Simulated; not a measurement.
A series of calculations on GeNH$_{6}$F

## 1. Relaxation

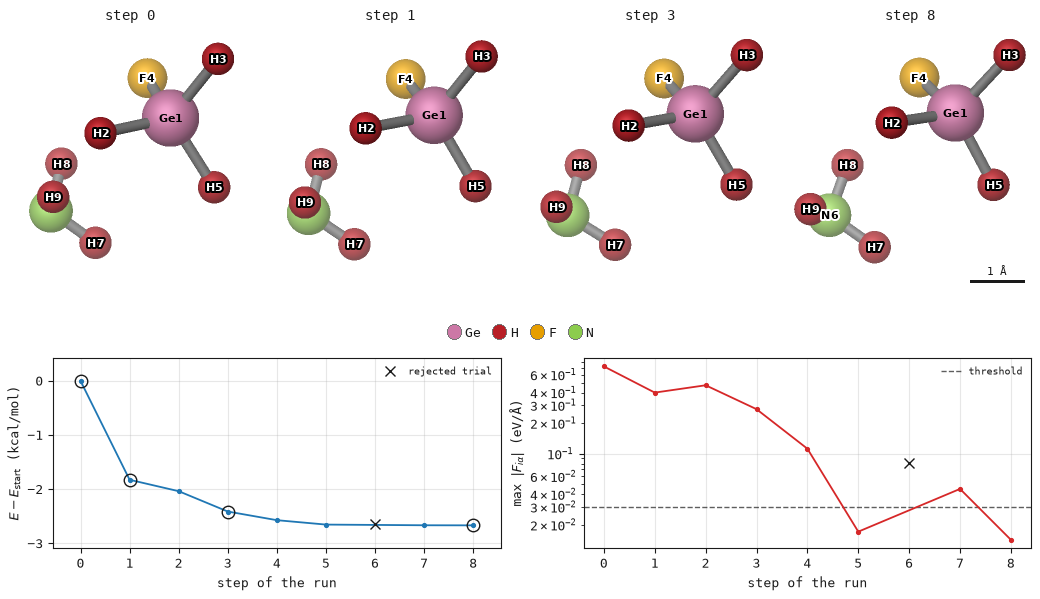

Frames of a relaxation of GeNH₆F, marked on the history of the run. The picture is a ball-and-stick view, seen from a free direction.

The run was meant to prepare an end point of a later path (reaction) calculation, from a guessed geometry; whether the relaxed structure still is that end point isn't judged here.

Level of theory: RKS PBE-D4/def2-SVP.

Input
```yaml
crystal:
  periodic: [false, false, false]
  atoms:
    - { symbol: Ge, position_ang: [0.215691, -0.047549, -0.010011] }
    - { symbol: H, position_ang: [0.18296, -0.195017, 1.532341] }
    - { symbol: H, position_ang: [1.645652, 0.204476, -0.553453] }
    - { symbol: F, position_ang: [-0.62652, 1.438409, -0.466302] }
    - { symbol: H, position_ang: [-0.482509, -1.217979, -0.743277] }
    - { symbol: "N", position_ang: [-2.56082, 0.012875, 1.402207] }
    - { symbol: H, position_ang: [-2.746078, -0.674857, 0.660246] }
    - { symbol: H, position_ang: [-2.350935, 0.889153, 0.904986] }
    - { symbol: H, position_ang: [-1.65924, -0.276812, 1.837362] }
basis:
  gaussian: { orbitals: def2-SVP }
hamiltonian:
  xc: pbe
  dispersion: d4
relax:
  f_tol: 0.03
  max_steps: 50
```

Launched with:
```bash
dft run input.yaml --threads 2 --pin off --max-ram 3072MiB --backend cpu --events-out ev --progress --plain --runs-dir out
```

Describe the path.

Answer. H9 moves most after the best rigid fit: 0.54 Å. Largest moves by element: H 0.54 Å, N 0.23 Å, F 0.19 Å, Ge 0.15 Å. Some distances before and after: N6–H9 1.042 → 1.028 Å, Ge1–F4 1.768 → 1.772 Å. Among the angles between lasting bonds that change: H3–Ge1–F4 102.3° → 104.7°. The energy falls by 2.67 kcal/mol in 7 accepted moves (8 points after the start). The largest force component goes from 0.72 to 0.014 eV/Å. The line search rejected the trial step at point 6 of the run, counted from 0. The forces were under the threshold at step 5 (counted from 0), but the run went on from there. From step 0 to 1: H9 moves most (0.20 Å), energy −1.83 kcal/mol. From step 1 to 3: H9 moves most (0.20 Å), energy −0.59 kcal/mol. From step 3 to 8: H9 moves most (0.15 Å), energy −0.25 kcal/mol.

## 2. Relaxation

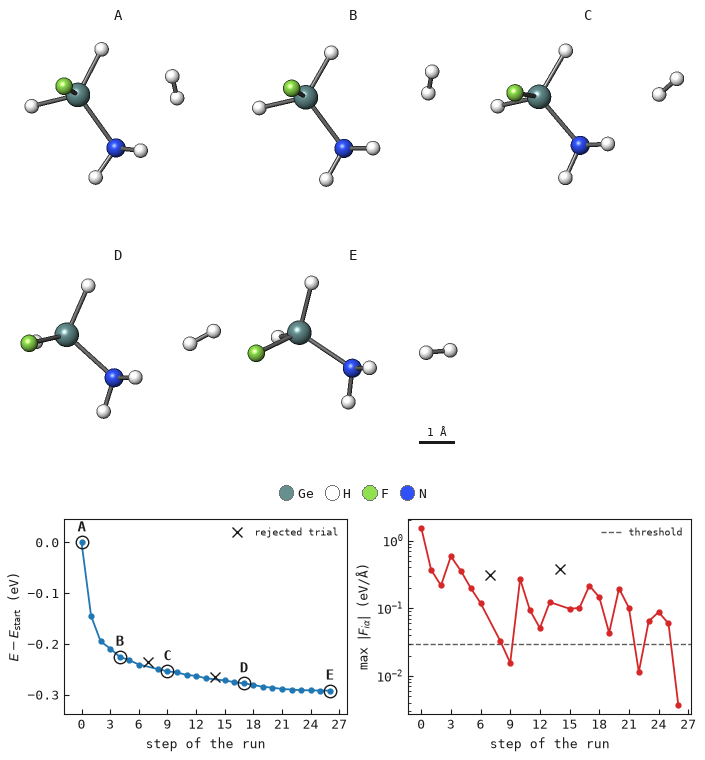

Frames of a relaxation of GeNH6F, marked on the history of the run. A ball-and-stick model, seen face on.

The run was meant to prepare an end point of a later path (reaction) calculation, from a guessed geometry; whether the relaxed structure still is that end point isn't judged here.

Level of theory: RKS PBE-D4/def2-SVP. Set-up: no spin polarisation; force threshold 0.03 eV/Å; at most 50 steps.

Describe the path.

After 24 accepted moves (26 points after the start) the energy has fallen by 0.292 eV. Largest force component: 1.6 eV/Å at the start, 0.0037 eV/Å at the end. The line search rejected the trial steps at points 7, 14 of the run, counted from 0. The forces were under the threshold at step 9 (counted from 0), but the run went on from there. The atom that moves furthest after the best rigid fit is an H atom (2.08 Å). Largest moves by element: H 2.08 Å, F 1.49 Å, N 0.77 Å, Ge 0.47 Å. Near-neighbour distances that change, for instance: H–H 0.720 → 0.772 Å, Ge–N 1.883 → 1.834 Å, Ge–H 1.552 → 1.545 Å, H–N 1.031 → 1.026 Å. Among the angles between lasting bonds that change: Ge–N–H 109.4° → 115.2°, H–Ge–N 113.6° → 108.3°, Ge–N–H 112.6° → 115.2°. From step 0 to 4: an H atom moves most (0.73 Å), energy −0.225 eV. From step 4 to 9: an H atom moves most (0.42 Å), energy −0.029 eV. From step 9 to 17: an H atom moves most (0.72 Å), energy −0.024 eV. From step 17 to 26: an H atom moves most (0.61 Å), energy −0.014 eV.

## 3. Path

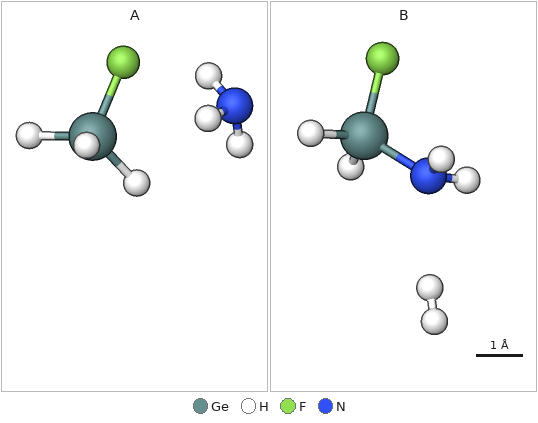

The two relaxed end points of a path for GeNH6F. Style: ball-and-stick. Shown at a tilt.

These are results of an electronic-structure code, RKS PBE-D4/def2-SVP, not measurements.

Set-up: 5 movable images; climbing image; force threshold 0.03 eV/Å; iteration limit 60.

Start:
```xyz
9

Ge    0.3621   -0.0428   -0.0568
H     0.5672   -0.2404    1.4639
H     1.7009    0.2296   -0.7875
F    -0.5814    1.4412   -0.2764
H    -0.4286   -1.1972   -0.7170
N    -2.7726    0.0564    1.3324
H    -2.7776   -0.7508    0.6957
H    -2.3235    0.8242    0.8137
H    -2.1284   -0.1875    2.0961
```

End:
```xyz
9

Ge   -0.3595    0.1955   -0.7315
H    -1.0442   -1.1301    3.6593
H     0.9547    0.8852   -0.3033
F    -0.9811    1.1340   -2.0993
H    -0.2447   -1.2619   -1.2306
N    -1.5156    0.2261    0.6920
H    -2.4251   -0.2183    0.5258
H    -1.6703    1.1502    1.1095
H    -1.0961   -0.8480    2.9421
```

Predict the minimum-energy path and its barrier.

The highest point, image 2, lies 143.4 kJ/mol above the start and 137.5 kJ/mol above the end; the end is at +5.9 kJ/mol relative to the start. Breaking: Ge1–H2 (1.55 → 1.98 at the top → 4.64 Å), N6–H9 (1.03 → 1.25 at the top → 2.53 Å). Forming: Ge1–N6 (3.43 → 2.00 at the top → 1.83 Å), H2–H9 (2.77 → 1.13 at the top → 0.77 Å). The band converged in 23 iterations. The largest component of the band force went from 32 to 0.022 eV/Å. The climbing image converged on the top of the path. Its vibrational analysis gives one imaginary mode (1277i cm⁻¹), as a transition state must have.

Energies of the converged images:

```csv
image,path (Å),E (kJ/mol)
0,0.00,0.0
1,1.85,17.4
2,3.70,143.4
3,4.64,30.0
4,5.58,8.5
5,6.52,6.7
6,7.46,5.9
```

The geometry at the top of the path:

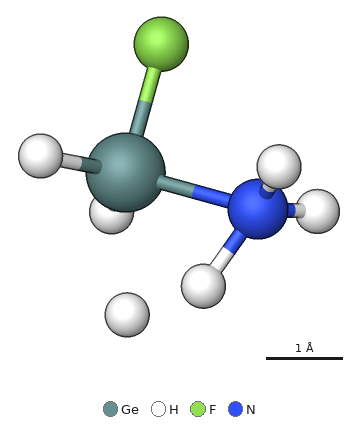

Wall times: PBE-D4/def2-SVP relaxation (2 runs, 9 atoms), 13 to 37 s each; PBE-D4/def2-SVP vibrational analysis, 46 s; PBE-D4/def2-SVP path search (9 atoms), 2.5 min. They ran on 2 threads of Arm Neoverse V1. This isn't a like-for-like benchmark. The hosts were shared, so the times are rough. The program was a development build.
